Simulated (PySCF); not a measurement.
# C3H8GeS: core binding energies at several levels of theory, part 3 of 3

PySCF 2.14.0. Atoms count from 0. Earlier steps stand in the parts before.

### Step 9. Core-electron binding energies: SCAN, X2C

The job: settings as JSON, then the geometry in Å.

```
{"job": {"kind": "xps", "basis": "def2-TZVP"}, "charge": 0, "multiplicity": 1}
C     -2.226431    -0.320690     0.526961
Ge    -0.708401     0.385573    -0.454226
C      0.979218    -0.302902     0.318935
C      2.255242     0.130206    -0.324496
S      0.927097    -1.295052     1.605638
H     -3.169920    -0.007791     0.057134
H     -2.202094     0.042080     1.563882
H     -2.174360    -1.417917     0.547135
H     -0.650712     1.929354    -0.396996
H     -0.743425    -0.026778    -1.943883
H      3.131796    -0.318182     0.164186
H      2.250493    -0.139021    -1.395329
H      2.338113     1.230891    -0.289622
```

Level: delta-SCF UKS SCAN, def2-TZVP on the ionised atom, pcseg-1 elsewhere, spin-free X2C.

Output:

```text
ground state, core basis on atom 0 (C), 144 functions
  cycle   1  E = -2612.14452640  |g| = 4.84e-01
  cycle   2  E = -2612.07221336  |g| = 6.83e-01
  cycle   3  E = -2612.19780512  |g| = 1.86e-01
  cycle   4  E = -2612.20789487  |g| = 5.83e-02
  cycle   5  E = -2612.20888968  |g| = 1.68e-02
  cycle   6  E = -2612.20896667  |g| = 4.42e-03
  cycle   7  E = -2612.20897267  |g| = 1.31e-03
  cycle   8  E = -2612.20897427  |g| = 2.41e-04
  E(ground) = -2612.36174817 Eh
hole in C 1s of atom 0
  cycle   1  E = -2600.96751628  |g| = 1.47e+00
  cycle   2  E = -2599.97531628  |g| = 1.78e+00
  cycle   3  E = -2601.40277258  |g| = 4.49e-01
  cycle   4  E = -2601.45783186  |g| = 3.01e-01
  cycle   5  E = -2601.50090209  |g| = 2.00e-01
  cycle   6  E = -2601.52399863  |g| = 5.33e-02
  cycle   7  E = -2601.52564387  |g| = 7.74e-03
  cycle   8  E = -2601.52568206  |g| = 3.46e-03
  cycle   9  E = -2601.52568776  |g| = 1.61e-03
  cycle  10  E = -2601.52568912  |g| = 6.25e-04
  cycle  11  E = -2601.52568998  |g| = 2.49e-04
  E(ion) = -2601.67737460 Eh   <S^2> = 0.7667   hole on atom = 1.000   binding energy = 290.737 eV
ground state, core basis on atom 2 (C), 144 functions
  cycle   1  E = -2612.21123594  |g| = 1.57e-02
  cycle   2  E = -2612.21123040  |g| = 1.61e-02
  cycle   3  E = -2612.21130814  |g| = 3.54e-03
  cycle   4  E = -2612.21131070  |g| = 1.23e-03
  cycle   5  E = -2612.21131140  |g| = 8.92e-04
  cycle   6  E = -2612.21131237  |g| = 3.25e-04
  E(ground) = -2612.36360272 Eh
hole in C 1s of atom 2
  cycle   1  E = -2600.88928587  |g| = 1.48e+00
  cycle   2  E = -2598.67674620  |g| = 2.32e+00
  cycle   3  E = -2601.28026885  |g| = 5.93e-01
  cycle   4  E = -2601.44045200  |g| = 2.55e-01
  cycle   5  E = -2601.47274200  |g| = 1.06e-01
  cycle   6  E = -2601.47908579  |g| = 3.74e-02
  cycle   7  E = -2601.48007202  |g| = 2.38e-02
  cycle   8  E = -2601.48085818  |g| = 1.24e-02
  cycle   9  E = -2601.48147560  |g| = 9.28e-03
  cycle  10  E = -2601.48172927  |g| = 5.10e-03
  cycle  11  E = -2601.48174873  |g| = 2.13e-03
  cycle  12  E = -2601.48175320  |g| = 1.19e-03
  cycle  13  E = -2601.48175658  |g| = 7.00e-04
  cycle  14  E = -2601.48176133  |g| = 5.92e-04
  cycle  15  E = -2601.48176249  |g| = 4.48e-04
  E(ion) = -2601.63506746 Eh   <S^2> = 0.9897   hole on atom = 1.000   binding energy = 291.938 eV
ground state, core basis on atom 3 (C), 144 functions
  cycle   1  E = -2612.20744273  |g| = 1.88e-02
  cycle   2  E = -2612.20723113  |g| = 3.21e-02
  cycle   3  E = -2612.20748676  |g| = 1.13e-02
  cycle   4  E = -2612.20752589  |g| = 3.34e-03
  cycle   5  E = -2612.20752882  |g| = 3.76e-04
  E(ground) = -2612.36068317 Eh
hole in C 1s of atom 3
  cycle   1  E = -2600.94698856  |g| = 1.47e+00
  cycle   2  E = -2599.73477100  |g| = 1.97e+00
  cycle   3  E = -2601.10742212  |g| = 7.69e-01
  cycle   4  E = -2601.26881278  |g| = 6.23e-01
  cycle   5  E = -2601.49519489  |g| = 7.39e-02
  cycle   6  E = -2601.49744272  |g| = 3.14e-02
  cycle   7  E = -2601.49812971  |g| = 8.18e-03
  cycle   8  E = -2601.49818100  |g| = 3.48e-03
  cycle   9  E = -2601.49818865  |g| = 1.18e-03
  cycle  10  E = -2601.49818915  |g| = 5.94e-04
  cycle  11  E = -2601.49818946  |g| = 3.11e-04
  E(ion) = -2601.65023659 Eh   <S^2> = 0.7667   hole on atom = 1.000   binding energy = 291.446 eV
ground state, core basis on atom 4 (S), 146 functions
  cycle   1  E = -2612.22378323  |g| = 6.15e-02
  cycle   2  E = -2612.21727946  |g| = 1.54e-01
  cycle   3  E = -2612.22474581  |g| = 1.69e-02
  cycle   4  E = -2612.22480888  |g| = 3.39e-03
  cycle   5  E = -2612.22480826  |g| = 7.85e-04
  cycle   6  E = -2612.22481164  |g| = 2.12e-04
  E(ground) = -2612.36443282 Eh
hole in S 1s of atom 4
  cycle   1  E = -2519.98587078  |g| = 3.45e+00
  cycle   2  E = -2519.42115463  |g| = 2.03e+00
  cycle   3  E = -2516.82730245  |g| = 1.95e+00
  cycle   4  E = -2521.02247542  |g| = 2.97e-01
  cycle   5  E = -2520.86821646  |g| = 6.12e-01
  cycle   6  E = -2521.07512543  |g| = 3.66e-02
  cycle   7  E = -2521.07559835  |g| = 2.26e-02
  cycle   8  E = -2521.07587948  |g| = 4.33e-03
  cycle   9  E = -2521.07588929  |g| = 1.30e-03
  cycle  10  E = -2521.07588826  |g| = 4.87e-04
  E(ion) = -2521.20945442 Eh   <S^2> = 0.7515   hole on atom = 1.000   binding energy = 2480.453 eV
hole in S 2p of atom 4
  cycle   1  E = -2605.55805897  |g| = 1.46e+00
  cycle   2  E = -2604.86405124  |g| = 1.44e+00
  cycle   3  E = -2605.78031413  |g| = 5.13e-01
  cycle   4  E = -2605.99087689  |g| = 1.15e-01
  cycle   5  E = -2605.99523149  |g| = 8.17e-02
  cycle   6  E = -2605.99875732  |g| = 2.83e-02
  cycle   7  E = -2605.99914957  |g| = 1.29e-02
  cycle   8  E = -2605.99924598  |g| = 3.11e-03
  cycle   9  E = -2605.99925517  |g| = 1.15e-03
  cycle  10  E = -2605.99925135  |g| = 6.28e-04
  cycle  11  E = -2605.99925655  |g| = 2.55e-04
  E(ion) = -2606.14749501 Eh   <S^2> = 0.7539   hole on atom = 1.001   binding energy = 169.171 eV
  2p3/2 = 168.986 eV   2p1/2 = 170.216 eV
```

Run time: 34 s. Hardware: 1 thread of Arm Neoverse V1, shared host; peak memory 0.53 GiB.

Binding energies by hole, beside the orbital energy of the ground state; the difference holds orbital relaxation and, for a density functional, its self-interaction error:

```tsv
hole	stands for	environment	ΔSCF (eV; 2p as the shell's mean)	−ε (eV)	⟨S²⟩
C1s on C0	C0	methyl carbon bonded to Ge	290.74	273.5	0.767
C1s on C2	C2	thiocarbonyl carbon	291.94 (doubtful)	275.7	0.990
C1s on C3	C3	methyl carbon	291.45	274.0	0.767
S1s on S4	S4	thione sulfur	2480.45	2415.6	0.752
S2p on S4	S4	thione sulfur	169.40	157.8	0.754
```

Doubtful: the ion did not converge, its hole moved, or its ⟨S²⟩ is well above 0.75.

With the spin-orbit splitting: S4 2p3/2 168.99, 2p1/2 170.22 eV. The table gives each 2p level as the mean over the whole 2p shell (two parts 2p3/2, one part 2p1/2), which differs a little from the single hole in the log.

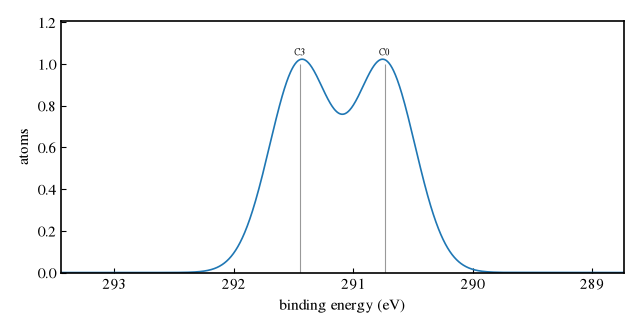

The C1s photoelectron lines, weighted by the number of atoms. Only 2 of the 3 C atoms are covered by sound results. Lines are broadened to a width of 0.60 eV (Gaussian).

### Step 10. X-ray photoelectron lines: SCAN, non-relativistic

Same as in step 9 but for these lines:

```diff
@@ -1,2 +1,2 @@
-{"job": {"kind": "xps", "basis": "def2-TZVP"}, "charge": 0, "multiplicity": 1}
+{"job": {"kind": "xps", "x2c": false}, "charge": 0, "multiplicity": 1}
 C     -2.226431    -0.320690     0.526961
```

Level: delta-SCF UKS SCAN, pcX-2 on the ionised atom, pcseg-1 elsewhere, non-relativistic.

Output:

```text
ground state, core basis on atom 0 (C), 158 functions
  cycle   1  E = -2593.89842863  |g| = 5.10e-01
  cycle   2  E = -2593.82876117  |g| = 6.94e-01
  cycle   3  E = -2593.95683469  |g| = 1.74e-01
  cycle   4  E = -2593.96471868  |g| = 7.76e-02
  cycle   5  E = -2593.96650361  |g| = 1.77e-02
  cycle   6  E = -2593.96658153  |g| = 5.59e-03
  cycle   7  E = -2593.96659049  |g| = 1.69e-03
  cycle   8  E = -2593.96659227  |g| = 2.04e-04
  E(ground) = -2594.11738844 Eh
hole in C 1s of atom 0
  cycle   1  E = -2582.72878123  |g| = 1.50e+00
  cycle   2  E = -2581.66902600  |g| = 1.95e+00
  cycle   3  E = -2583.20648208  |g| = 3.99e-01
  cycle   4  E = -2583.21794306  |g| = 3.39e-01
  cycle   5  E = -2583.28072489  |g| = 1.93e-01
  cycle   6  E = -2583.30176473  |g| = 5.17e-02
  cycle   7  E = -2583.30325856  |g| = 8.82e-03
  cycle   8  E = -2583.30330496  |g| = 3.66e-03
  cycle   9  E = -2583.30331807  |g| = 1.62e-03
  cycle  10  E = -2583.30331803  |g| = 6.55e-04
  cycle  11  E = -2583.30331875  |g| = 2.52e-04
  E(ion) = -2583.45335749 Eh   <S^2> = 0.7682   hole on atom = 1.000   binding energy = 290.183 eV
ground state, core basis on atom 2 (C), 158 functions
  cycle   1  E = -2593.96847164  |g| = 3.99e-02
  cycle   2  E = -2593.96844056  |g| = 1.84e-02
  cycle   3  E = -2593.96831725  |g| = 2.73e-02
  cycle   4  E = -2593.96850700  |g| = 8.74e-03
  cycle   5  E = -2593.96853272  |g| = 8.16e-04
  cycle   6  E = -2593.96852990  |g| = 1.98e-04
  E(ground) = -2594.11909574 Eh
hole in C 1s of atom 2
  cycle   1  E = -2582.64895143  |g| = 1.52e+00
  cycle   2  E = -2580.39314857  |g| = 2.51e+00
  cycle   3  E = -2583.12477722  |g| = 4.77e-01
  cycle   4  E = -2582.87273229  |g| = 5.92e-01
  cycle   5  E = -2583.19621748  |g| = 2.78e-01
  cycle   6  E = -2583.24652724  |g| = 1.25e-01
  cycle   7  E = -2583.25566716  |g| = 5.18e-02
  cycle   8  E = -2583.25819001  |g| = 2.06e-02
  cycle   9  E = -2583.25890084  |g| = 1.11e-02
  cycle  10  E = -2583.25918542  |g| = 6.55e-03
  cycle  11  E = -2583.25925643  |g| = 3.58e-03
  cycle  12  E = -2583.25926320  |g| = 1.77e-03
  cycle  13  E = -2583.25926828  |g| = 7.29e-04
  cycle  14  E = -2583.25926950  |g| = 4.21e-04
  E(ion) = -2583.41118705 Eh   <S^2> = 0.9983   hole on atom = 1.000   binding energy = 291.377 eV
ground state, core basis on atom 3 (C), 158 functions
  cycle   1  E = -2593.96504578  |g| = 4.01e-02
  cycle   2  E = -2593.96492697  |g| = 2.61e-02
  cycle   3  E = -2593.96481799  |g| = 3.12e-02
  cycle   4  E = -2593.96507348  |g| = 1.12e-02
  cycle   5  E = -2593.96510973  |g| = 3.96e-04
  cycle   6  E = -2593.96511208  |g| = 1.14e-04
  E(ground) = -2594.11640408 Eh
hole in C 1s of atom 3
  cycle   1  E = -2582.70651718  |g| = 1.50e+00
  cycle   2  E = -2581.43546513  |g| = 2.12e+00
  cycle   3  E = -2582.92176207  |g| = 7.33e-01
  cycle   4  E = -2583.00969703  |g| = 6.65e-01
  cycle   5  E = -2583.27053649  |g| = 7.59e-02
  cycle   6  E = -2583.27272265  |g| = 3.05e-02
  cycle   7  E = -2583.27334983  |g| = 9.84e-03
  cycle   8  E = -2583.27342642  |g| = 3.40e-03
  cycle   9  E = -2583.27343336  |g| = 1.26e-03
  cycle  10  E = -2583.27343407  |g| = 6.23e-04
  cycle  11  E = -2583.27343680  |g| = 3.40e-04
  E(ion) = -2583.42395957 Eh   <S^2> = 0.7682   hole on atom = 1.000   binding energy = 290.956 eV
ground state, core basis on atom 4 (S), 169 functions
  cycle   1  E = -2593.99418486  |g| = 5.87e-02
  cycle   2  E = -2593.98923199  |g| = 1.38e-01
  cycle   3  E = -2593.99482105  |g| = 1.97e-02
  cycle   4  E = -2593.99492896  |g| = 5.04e-03
  cycle   5  E = -2593.99493376  |g| = 1.66e-03
  cycle   6  E = -2593.99493481  |g| = 2.47e-04
  E(ground) = -2594.13305349 Eh
hole in S 1s of atom 4
  cycle   1  E = -2502.06985474  |g| = 5.03e+00
  cycle   2  E = -2501.67139738  |g| = 2.36e+00
  cycle   3  E = -2498.31227024  |g| = 2.14e+00
  cycle   4  E = -2503.16955698  |g| = 4.05e-01
  cycle   5  E = -2503.12919650  |g| = 5.39e-01
  cycle   6  E = -2503.27797702  |g| = 1.21e-01
  cycle   7  E = -2503.28598073  |g| = 2.99e-02
  cycle   8  E = -2503.28640942  |g| = 1.04e-02
  cycle   9  E = -2503.28645945  |g| = 3.75e-03
  cycle  10  E = -2503.28646702  |g| = 8.81e-04
  cycle  11  E = -2503.28646595  |g| = 3.36e-04
  E(ion) = -2503.41564274 Eh   <S^2> = 0.7517   hole on atom = 1.000   binding energy = 2468.546 eV
hole in S 2p of atom 4
  cycle   1  E = -2587.33683135  |g| = 1.52e+00
  cycle   2  E = -2586.72253356  |g| = 1.49e+00
  cycle   3  E = -2587.59991306  |g| = 4.82e-01
  cycle   4  E = -2587.77566491  |g| = 1.32e-01
  cycle   5  E = -2587.78186598  |g| = 8.72e-02
  cycle   6  E = -2587.78549882  |g| = 3.50e-02
  cycle   7  E = -2587.78606875  |g| = 1.57e-02
  cycle   8  E = -2587.78621899  |g| = 3.40e-03
  cycle   9  E = -2587.78622990  |g| = 1.22e-03
  cycle  10  E = -2587.78622727  |g| = 7.71e-04
  cycle  11  E = -2587.78622713  |g| = 2.83e-04
  E(ion) = -2587.93222852 Eh   <S^2> = 0.7540   hole on atom = 1.001   binding energy = 168.733 eV
  2p3/2 = 168.539 eV   2p1/2 = 169.775 eV
```

Run time: 36 s. Hardware: 1 thread of Arm Neoverse V1, shared host; peak memory 0.61 GiB.

Binding energies by hole, beside the orbital energy of the ground state; the difference holds orbital relaxation and, for a density functional, its self-interaction error:

```tsv
hole	stands for	environment	ΔSCF (eV; 2p as the shell's mean)	−ε (eV)	⟨S²⟩
C1s on C0	C0	methyl carbon bonded to Ge	290.18	273.5	0.768
C1s on C2	C2	thiocarbonyl carbon	291.38 (doubtful)	275.7	0.998
C1s on C3	C3	methyl carbon	290.96	274.0	0.768
S1s on S4	S4	thione sulfur	2468.55	2407.0	0.752
S2p on S4	S4	thione sulfur	168.95	157.6	0.754
```

Doubtful: the ion did not converge, its hole moved, or its ⟨S²⟩ is well above 0.75.

With the spin-orbit splitting: S4 2p3/2 168.54, 2p1/2 169.78 eV. The table gives each 2p level as the mean over the whole 2p shell (two parts 2p3/2, one part 2p1/2), which differs a little from the single hole in the log.

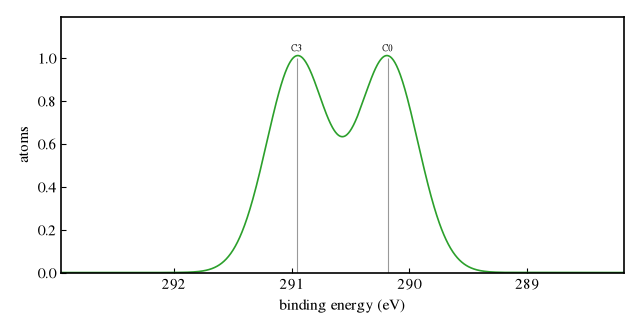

The C1s photoelectron lines, weighted by the number of atoms. Only 2 of the 3 C atoms are covered by sound results. Lines are broadened to a width of 0.60 eV (Gaussian).

### Step 11. Results

What follows sums up all 3 parts.

| quantity | value |
| --- | --- |
| rotational constants (main isotopes) | 3.65, 1.76, 1.23 GHz |
| C1s binding energies, SCAN/pcX-2 (standing for 2 of 3 atoms) | C3 291.06, C0 290.29 eV |
| S1s binding energies, SCAN/pcX-2 | S4 2476.27 eV |
| S2p binding energies, SCAN/pcX-2 | S4 168.92 eV |
| C1s binding energies, B3LYP/pcX-2 (standing for 2 of 3 atoms) | C3 291.14, C0 290.35 eV |
| S1s binding energies, B3LYP/pcX-2 | S4 2474.21 eV |
| S2p binding energies, B3LYP/pcX-2 | S4 168.65 eV |
| C1s binding energies, PBE0/pcX-2 (standing for 2 of 3 atoms) | C3 290.58, C0 289.82 eV |
| S1s binding energies, PBE0/pcX-2 | S4 2473.57 eV |
| S2p binding energies, PBE0/pcX-2 | S4 168.46 eV |
| C1s binding energies, PBE/pcX-2 | C2 290.68, C3 290.18, C0 289.44 eV |
| S1s binding energies, PBE/pcX-2 | S4 2472.22 eV |
| S2p binding energies, PBE/pcX-2 | S4 168.07 eV |
| C1s binding energies, HF/pcX-2 (standing for 2 of 3 atoms) | C3 291.04, C0 290.14 eV |
| S1s binding energies, HF/pcX-2 | S4 2477.05 eV |
| S2p binding energies, HF/pcX-2 | S4 168.18 eV |
| C1s binding energies, SCAN/pcX-1 (standing for 2 of 3 atoms) | C3 291.05, C0 290.31 eV |
| S1s binding energies, SCAN/pcX-1 | S4 2476.29 eV |
| S2p binding energies, SCAN/pcX-1 | S4 169.05 eV |
| C1s binding energies, SCAN/def2-TZVP (standing for 2 of 3 atoms) | C3 291.45, C0 290.74 eV |
| S1s binding energies, SCAN/def2-TZVP | S4 2480.45 eV |
| S2p binding energies, SCAN/def2-TZVP | S4 169.40 eV |
| C1s binding energies, SCAN/pcX-2, non-relativistic (standing for 2 of 3 atoms) | C3 290.96, C0 290.18 eV |
| S1s binding energies, SCAN/pcX-2, non-relativistic | S4 2468.55 eV |
| S2p binding energies, SCAN/pcX-2, non-relativistic | S4 168.95 eV |

In words: Single values in the summary come from the first sound run of each kind (SCAN/pcX-2), which need not be the best level. The start of the PBE0/def2-SVP relaxation was shaken at random by about 0.01 Å, so part of the energy gained, and of the first lengths quoted, undoes that. Relaxing lowered the energy by 0.158 eV in 5 steps; the close pair that moved most is Ge1–H9, from 1.495 to 1.546 Å. At SCAN/pcX-2: The C1s levels kept as sound span 0.76 eV, from C0 (methyl carbon bonded to Ge) up to C3 (methyl carbon). Only 2 of the 3 C atoms are covered by sound results. At B3LYP/pcX-2: The C1s levels kept as sound span 0.79 eV, from C0 (methyl carbon bonded to Ge) up to C3 (methyl carbon). At PBE/pcX-2: C2 (thiocarbonyl carbon) binds its C1s electron 1.24 eV more tightly than C0 (methyl carbon bonded to Ge). At HF/pcX-2: The C1s levels kept as sound span 0.90 eV, from C0 (methyl carbon bonded to Ge) up to C3 (methyl carbon). At SCAN/pcX-1: C3 (methyl carbon) binds its C1s electron 0.74 eV more tightly than C0 (methyl carbon bonded to Ge). At SCAN/def2-TZVP: C3 (methyl carbon) binds its C1s electron 0.71 eV more tightly than C0 (methyl carbon bonded to Ge). At SCAN/pcX-2, non-relativistic: The C1s levels kept as sound span 0.77 eV, from C0 (methyl carbon bonded to Ge) up to C3 (methyl carbon).
